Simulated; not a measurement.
A series of calculations on BPNH$_{7}$

### Relaxation

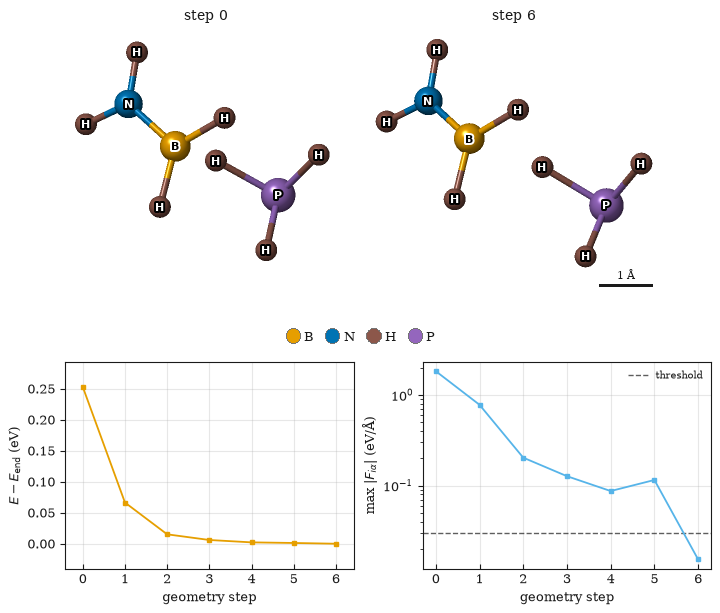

First and last geometry of a relaxation of BPNH₇, with the history of the run. A ball-and-stick model, seen from a free direction.

The run was meant to prepare an end point of a later path (reaction) calculation, from a guessed geometry; whether the relaxed structure still is that end point isn't judged here.

Theory: RKS PBE/def2-SVP. (no spin polarisation; force threshold 0.03 eV/Å; at most 50 steps)

Read the history and describe the run.

It converged. The largest move after the best rigid fit is that of an H atom, 0.58 Å. Largest moves by element: H 0.58 Å, P 0.51 Å, B 0.38 Å, N 0.23 Å. Among the contacts that change: B–N 1.472 → 1.397 Å, H–P 1.407 → 1.441 Å, B–H 1.214 → 1.218 Å. After 6 geometry steps the energy has fallen by 0.253 eV. Largest force component: 1.8 eV/Å at the start, 0.015 eV/Å at the end. Cost: 5.5 s on 2 threads of AMD EPYC 9R14 (Zen 4), on a shared host, peak memory 0.14 GiB.

| step | E − E(0), eV | largest force component, eV/Å |
| --- | --- | --- |
| 0 | 0.0000 | 1.8355 |
| 1 | -0.1866 | 0.7804 |
| 2 | -0.2378 | 0.2033 |
| 3 | -0.2470 | 0.1268 |
| 4 | -0.2508 | 0.0869 |
| 5 | -0.2518 | 0.1152 |
| 6 | -0.2530 | 0.0153 |

### Relaxation

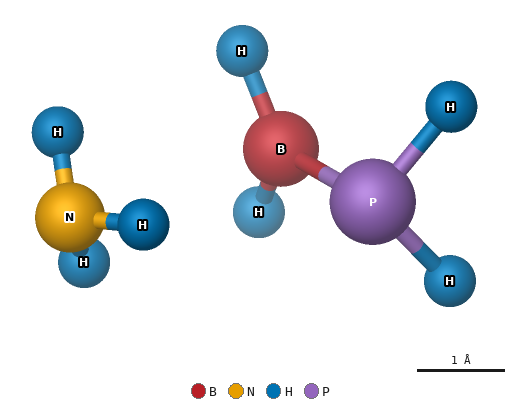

This is the input geometry for a relaxation of BPNH7. A ball-and-stick model, seen from a free direction.

The run was meant to prepare an end point of a later path (reaction) calculation, from a guessed geometry; whether the relaxed structure still is that end point isn't judged here.

The calculation used an electronic-structure code, RKS PBE/def2-SVP.

Input
```yaml
crystal:
  periodic: [false, false, false]
  atoms:
    - { symbol: B, position_ang: [-0.390497, -0.865728, 0.130337] }
    - { symbol: "N", position_ang: [1.565287, 1.077005, 0.833844] }
    - { symbol: H, position_ang: [0.501491, -1.630446, -0.170777] }
    - { symbol: H, position_ang: [-0.765875, -0.787192, 1.284238] }
    - { symbol: H, position_ang: [0.836537, 1.381127, 0.181949] }
    - { symbol: P, position_ang: [-1.189712, 0.262913, -1.178589] }
    - { symbol: H, position_ang: [1.999019, 0.235371, 0.44207] }
    - { symbol: H, position_ang: [1.129587, 0.814097, 1.723364] }
    - { symbol: H, position_ang: [-1.108004, -0.550029, -2.357196] }
    - { symbol: H, position_ang: [-2.577931, 0.062881, -0.88914] }
basis:
  gaussian: { orbitals: def2-SVP }
hamiltonian:
  xc: pbe
relax:
  f_tol: 0.03
  max_steps: 50
```

Command:
```bash
dft run input.yaml --threads 2 --pin off --max-ram 3072MiB --backend cpu --events-out ev --progress --plain --runs-dir out
```

Predict the outcome.

The energy falls by 1.179 eV in 17 accepted moves (18 points after the start). Largest force component: 0.3 eV/Å at the start, 0.015 eV/Å at the end. The line search rejected the trial step at point 10 of the run, counted from 0. The atom that moves furthest after the best rigid fit is H8 (0.88 Å). By element the largest moves are H 0.88 Å, N 0.76 Å, B 0.50 Å, P 0.12 Å. Among the contacts that change: B1–N2 2.845 → 1.645 Å, B1–P6 1.904 → 1.991 Å, B1–H3 1.213 → 1.229 Å, B1–H4 1.216 → 1.228 Å. New bonds form, among them: B1–N2 (2.85 → 1.64 Å). Bond angles that change, for instance: H3–B1–P6 120.8° → 109.7°, H3–B1–H4 120.2° → 113.6°, H9–P6–H10 98.2° → 93.8°. The run took 15 s on 2 threads of AMD EPYC 9R14 (Zen 4), on a shared host, peak memory 0.14 GiB.

The structure at the end:

```xyz
10

B     0.0272   -0.5882    0.0765
N     1.0186    0.5712    0.6915
H     0.7756   -1.3553   -0.5254
H    -0.5234   -1.0990    1.0479
H     1.4661    1.1077   -0.0692
P    -1.1436    0.3634   -1.2234
H     1.7619    0.1612    1.2762
H     0.5056    1.2499    1.2742
H    -1.4889   -0.7715   -2.0326
H    -2.3991    0.3606   -0.5156
```

The end point in the same view:

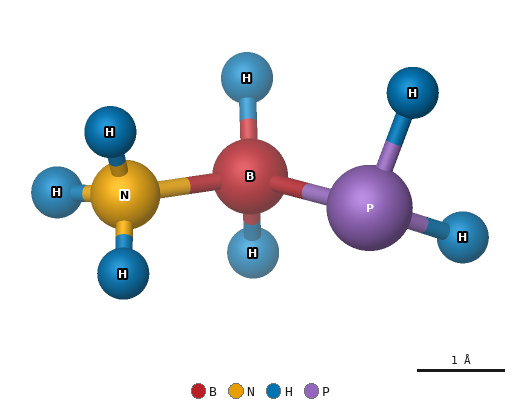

Limits of the set-up: the start holds two separate molecules, 2.5 Å apart at their closest, whose relative position is a soft coordinate and is computed without a dispersion correction.

### Path

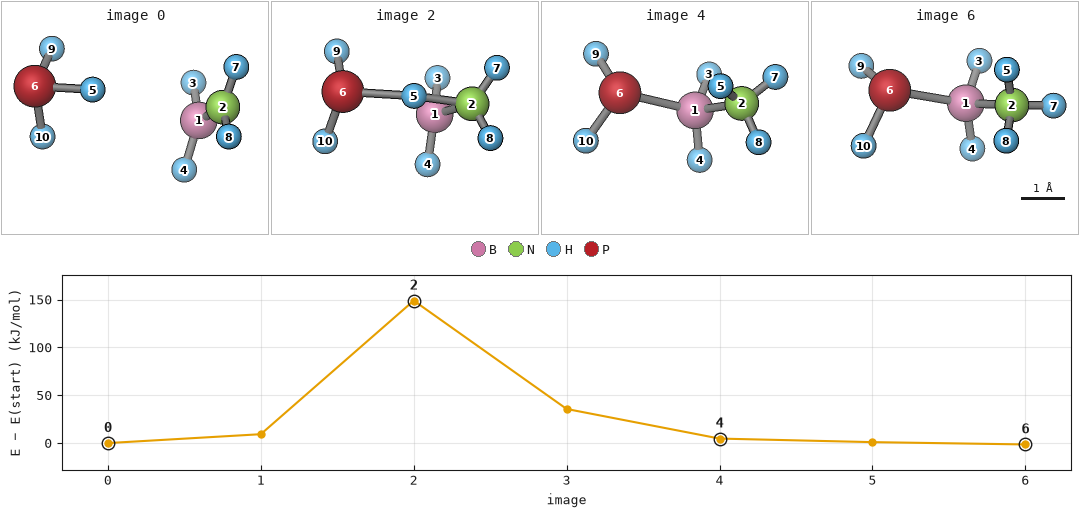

A nudged-elastic-band calculation for BPNH7, made up at the start of BNH4 and PH₃. Images are numbered from 0 (start) to 6 (end). Style: ball-and-stick. Shown from a free direction.

The calculation used RKS PBE/def2-SVP. Settings: 5 movable images; climbing image; force threshold 0.05 eV/Å; iteration limit 60; starting path through a guess of the saddle point.

**Describe the mechanism and the energy profile.**

Breaking: H5–P6 (1.44 → 1.71 at the top → 2.95 Å). Forming: B1–P6 (4.08 → 2.43 at the top → 1.99 Å), N2–H5 (3.10 → 1.38 at the top → 1.03 Å). The highest point, image 2, lies 148.9 kJ/mol above the start and 150.4 kJ/mol above the end; the end is at −1.4 kJ/mol relative to the start. The band is converged.

Limits of the set-up: the start holds two separate molecules, 3.1 Å apart at their closest, whose relative position is a soft coordinate and is computed without a dispersion correction.
